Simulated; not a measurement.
System: CH3F3Si (SMILES C[Si](F)(F)F).

```xyz
8

C    -0.2150   -0.0989   -2.0672
F     0.8509    0.8494    0.4090
F    -1.6212    0.0933    0.4132
F    -0.9509    2.3149   -0.7261
Si   -0.4855    0.7946   -0.4842
H     0.1007   -1.1362   -1.8765
H    -1.1415   -0.1219   -2.6612
H     0.5666    0.3977   -2.6626
```

Geometry: B3LYP-D3(BJ)/def2-SVP.

All numbers below come from an electronic-structure code, isolated molecule in a Gaussian basis; Kohn-Sham density functional theory, functional PBE0.

Question: Predict the electron density and electron localisation function between the atoms.

Answer: Si–F (1.61 Å): the density is about 1.2 e/Å³ at the midpoint; the ELF peaks at about 0.85 in the valence shell of F, 0.6 Å from its nucleus, and is about 0.50 at the midpoint.
C–Si (1.84 Å): the density is about 1.1 e/Å³ at the midpoint; the ELF peaks at about 0.95 between the atoms; a shared electron pair.
C–H (1.10 Å): ρ at the midpoint is about 1.9 e/Å³; the ELF climbs to about 1 towards the hydrogen, as it does in any bond to H: an ordinary covalent bond to hydrogen.

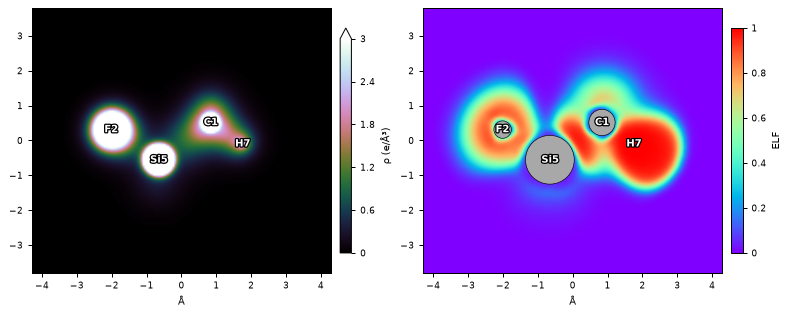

Computed electron density and electron localisation function on the plane of atoms Si5, C1 and H7, in this order. Grey discs cover the atomic cores in the ELF map. 

The run behind this (8 atoms in its input) took 6.9 s on one thread of Intel Xeon 6975P-C (Granite Rapids). Launch command: `dft run input.yaml --threads 1 --pin off --max-ram 2610MiB --events-out events.jsonl --progress --plain --runs-dir runs`. The host was shared, and the program was a development build.
